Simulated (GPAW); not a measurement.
# The basis that the transmission of a Si chain with an Au atom bridging one bond needs, part 2 of 2

Wanted: the zero-bias transmission of a Si chain with an Au atom bridging one bond on a ladder of levels, with run times.

GPAW 26.7.0; GPAW LCAO, PAW setups; Landauer transmission from Green's functions with principal layers (ASE), zero bias.

So far, transmission at the Fermi level (one spin): step 2 (GPAW, dzp, PBE, GPAW) 2.59; step 3 (basis szp(dzp), PBE, GPAW) 2.62; step 4 (basis sz(dzp), PBE, GPAW) 2.60; step 5 (LDA) 2.61.

**8. Smearing 0.05, potential alignment off, SCF mesh 1×1×6: width = 0.05, align = false and scf_mesh = [1, 1, 6]**

Smearing helps the SCF of a metal converge, but it blurs occupations at band edges near the Fermi level. Without the shift, lead and junction are matched by their Fermi levels alone. The SCF mesh sets the Fermi level of the repeated cell.

This step: GPAW LCAO, PAW setups; Landauer transmission from Green's functions with principal layers (ASE), zero bias (GPAW 26.7.0).

Input file run.py:

```python
import json
import numpy as np
from ase import Atoms
from ase.transport.calculators import TransportCalculator
from gpaw import GPAW, FermiDirac
from gpaw.lcao.tools import get_lcao_hamiltonian
from scipy.linalg import eigh

# The junction with lead layers at both ends, along the third cell vector
device = Atoms(
    ['Si', 'Si', 'Si', 'Si', 'Si', 'Au', 'Si', 'Si', 'Si', 'Si', 'Si'],
    positions=[
        [4.50000, 4.50000, 1.10000],
        [4.50000, 4.50000, 3.30000],
        [4.50000, 4.50000, 5.50000],
        [4.50000, 4.50000, 7.70000],
        [4.50000, 4.50000, 9.90000],
        [6.51168, 4.50000, 11.10000],
        [4.50000, 4.50000, 12.30000],
        [4.50000, 4.50000, 14.50000],
        [4.50000, 4.50000, 16.70000],
        [4.50000, 4.50000, 18.90000],
        [4.50000, 4.50000, 21.10000]],
    cell=[[9.0, 0.0, 0.0], [0.0, 9.0, 0.0], [0.0, 0.0, 22.2]],
    pbc=True)

# One principal layer of the lead: the first 3 atoms of the device
lead = Atoms(
    ['Si', 'Si', 'Si'],
    positions=[
        [4.50000, 4.50000, 1.10000],
        [4.50000, 4.50000, 3.30000],
        [4.50000, 4.50000, 5.50000]],
    cell=[[9.0, 0.0, 0.0], [0.0, 9.0, 0.0], [0.0, 0.0, 6.6]],
    pbc=True)

settings = dict(mode='lcao', basis='dzp', xc='PBE', h=0.2,
                occupations=FermiDirac(0.05), maxiter=250,
                mixer=dict(beta=0.1, nmaxold=8, weight=100.0),
                convergence=dict(density=0.0001))
energies = np.arange(-2, 2 + 1e-9, 0.05)
eta = 0.0001
n1, n2 = 1, 1
# k and -k transmit alike, so half of the mesh across the current serves
mesh = [(i, j) for i in range(n1) for j in range(n2) if (i, j) <= (-i % n1, -j % n2)]
weights = np.array([1 if (i, j) == (-i % n1, -j % n2) else 2 for i, j in mesh]) / (n1 * n2)

# [... helper functions left out ...]
fermi_lead = ground_state(lead, (1, 1, 17), 'lead.txt')
fermi_device = ground_state(device, (1, 1, 6), 'device.txt')
# [... loop over the mesh left out, but for ...]
        # Lead and device are aligned by their Fermi levels alone
        shift = 0.0
# [...]
kT = 8.617333e-5 * 200
bias = [0.1, 0.2, 0.5, 1.0, 1.5, 2.0]
# [... integrals and printing left out ...]
```

The run is started by

```sh
$ OMP_NUM_THREADS=1 OPENBLAS_NUM_THREADS=1 python run.py
```

The log of the run:

```text
basis functions: device 145, principal layer 39
Fermi level: lead -3.9316 eV, device -3.6160 eV; lead shifted by 0.0000 eV
largest coupling past the next layer 5.06e-05 eV, largest misfit of the first layer 0.029 eV
  E-E_F (eV)   T (one spin)  [channel counts left out]
    -2.000    4.1034e-11
    -1.950    4.2746e-11
    -1.900    4.5353e-11
    -1.850    4.9030e-11
    -1.800    5.4062e-11
    -1.750    6.0888e-11
    -1.700    7.0188e-11
    -1.650    8.3043e-11
    -1.600    1.0128e-10
    -1.550    1.2845e-10
    -1.500    1.7407e-10
    -1.450    2.9047e-10
    -1.400    1.4107e-09
    -1.350    8.7732e-07
    -1.300    4.3244e-01
    -1.250    6.9512e-01
[...]
1.650    1.9261e+00
     1.700    1.9698e+00
     1.750    2.0326e+00
     1.800    2.1076e+00
     1.850    2.1854e+00
     1.900    2.2618e+00
     1.950    2.3327e+00
     2.000    2.3961e+00
conductance at 200 K: 2.5945 G0 a cell; thermopower -0.2147 uV/K
current from the zero-bias T(E) at 0.1 V: 20.099 uA
current from the zero-bias T(E) at 0.2 V: 40.184 uA
current from the zero-bias T(E) at 0.5 V: 100.2 uA
current from the zero-bias T(E) at 1.0 V: 198.56 uA
current from the zero-bias T(E) at 1.5 V: 293.32 uA
current from the zero-bias T(E) at 2.0 V: 379.64 uA
```

Wall time 38 s (1 thread of Arm Neoverse V1, shared host); peak memory 0.77 GiB.

This step gave:

```
conductance                                    : 2.594 G₀
largest coupling past the next principal layer : 5.06e-5 eV
largest misfit of the first principal layer    : 0.02922 eV
shift that aligns the lead                     : 0 eV
transmission at the Fermi level (one spin)     : 2.595
```

One spin. Transmission, zone mean against energy, zero at the Fermi level:

```tsv
energy (eV)	transmission, zone mean
-2.000	4.1e-11
-1.800	5.4e-11
-1.600	1.0e-10
-1.400	1.4e-9
-1.200	0.864
-1.000	1.34
-0.800	2.19
-0.600	2.36
-0.400	2.48
-0.200	2.56
0.000	2.60
0.150	2.60
0.200	2.60
0.400	2.59
0.600	2.56
0.800	2.51
1.000	2.42
1.200	2.27
1.400	2.05
1.600	1.91
1.800	2.11
2.000	2.40
```

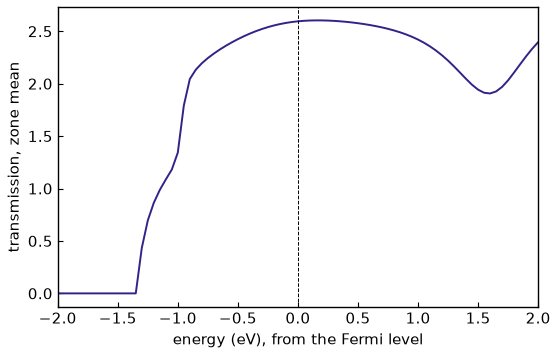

Transmission, zone mean, plotted against energy.

Not self-consistent under bias; the bias window is split evenly. Table of current through one cell, from the zero-bias transmission by bias:

```tsv
bias (V)	current through one cell, from the zero-bias transmission (μA)
0.100	20.1
0.200	40.2
0.500	100
1.000	199
1.500	293
2.000	380
```

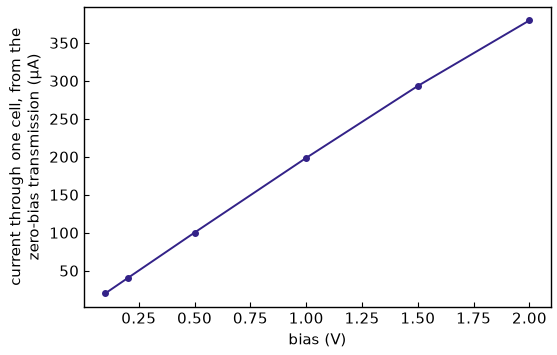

Current through one cell, from the zero-bias transmission against bias.

The transmission of the three most open eigenchannels by energy, zero at the Fermi level:

```tsv
energy (eV)	channel 1	channel 2	channel 3
-1.500	1.6e-10	7.7e-12	4.0e-12
-1.000	0.805	0.537	1.5e-6
-0.500	0.937	0.932	0.555
0.000	0.944	0.934	0.717
0.500	0.947	0.919	0.710
1.000	0.951	0.933	0.536
1.500	0.954	0.950	0.0388
2.000	0.955	0.955	0.487
```

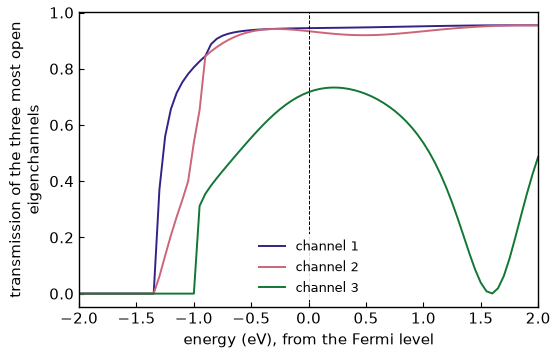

Transmission of the three most open eigenchannels against energy.

The conductance equals that of the dzp run to 0.2 %.

**9. Basis szp(dzp), functional PBEsol, broadening 1e-06**

A smaller basis is cheaper in every inversion. The functional moves levels against the Fermi level. The broadening keeps the Green's functions finite; too large a value absorbs electrons where channels are open and leaks them where none are.

Changes to run.py since step 8:

```diff
@@ -36,4 +36,4 @@
 
-settings = dict(mode='lcao', basis='dzp', xc='PBE', h=0.2,
-                occupations=FermiDirac(0.05), maxiter=250,
+settings = dict(mode='lcao', basis='szp(dzp)', xc='PBEsol', h=0.2,
+                occupations=FermiDirac(0.1), maxiter=250,
                 mixer=dict(beta=0.1, nmaxold=8, weight=100.0),
@@ -41,3 +41,3 @@
 energies = np.arange(-2, 2 + 1e-9, 0.05)
-eta = 0.0001
+eta = 1e-06
 n1, n2 = 1, 1
@@ -49,6 +49,6 @@
 fermi_lead = ground_state(lead, (1, 1, 17), 'lead.txt')
-fermi_device = ground_state(device, (1, 1, 6), 'device.txt')
+fermi_device = ground_state(device, (1, 1, 4), 'device.txt')
 # [... loop over the mesh left out, but for ...]
-        # Lead and device are aligned by their Fermi levels alone
-        shift = 0.0
+        # Shift the lead onto the potential of the device's first layer
+        shift = ((H[:, 0, 0] - H0[:, 0, 0]) / S0[0, 0]).real.mean()
 # [...]
```

The log of the run:

```text
FileNotFoundError: Could not find required PAW dataset file "Si.PBEsol".
```

The job ended after 0.75 s (1 thread; peak memory 0.09 GiB).

The input was rejected at the start.

The program's message: “FileNotFoundError: Could not find required PAW dataset file "Si.PBEsol".”

**10. Outcome**

| Property | Result |
| --- | --- |
| conductance | 2.59 G₀ |
| transmission at the Fermi level, mean of the spins | 2.59 |
| thermopower | about 0 (under 1.5 μV/K) |

In the dzp basis the junction conducts 2.59 G₀ at 200 K, with T = 2.59 a spin at the Fermi level; the sz basis reaches that conductance within 10 %. At the Fermi level the three most open eigenchannels pass 0.95, 0.93 and 0.72. Measured against the first run (dzp), the nearest curve is that of dzp-LDA (r.m.s. 0.046) and the farthest that of sz (0.36). Over the compared runs wall time goes from 22 s (sz) to 42 s (dzp), on a shared host. The geometry was built from estimated bond lengths and not relaxed, so the numbers describe this model structure. The run had no spin polarisation, so a magnetic state, which chains and small molecules with open shells often have, wasn't tested. Spin-orbit coupling is left out, which matters for the heavy atoms here. An evenly spaced straight chain is an idealisation: free chains tend to dimerise, zigzag or, where a band edge lies near the Fermi level, turn magnetic. The currents use the zero-bias T(E) throughout, which holds only while the bias is small against the distance to the nearest feature. The energy step is wider than the thermal energy, so the conductance and thermopower rest on interpolation of T(E).

[Logs are printed without paths, hosts, clocks, repeated set-up lines and the standing remarks that a program may print on its own settings, such as how far it seeks lower states.]

[Hosts, paths, dates, database ids (printed as entryN), source tags and the programs' standing remarks are cut or masked in the printed files.]
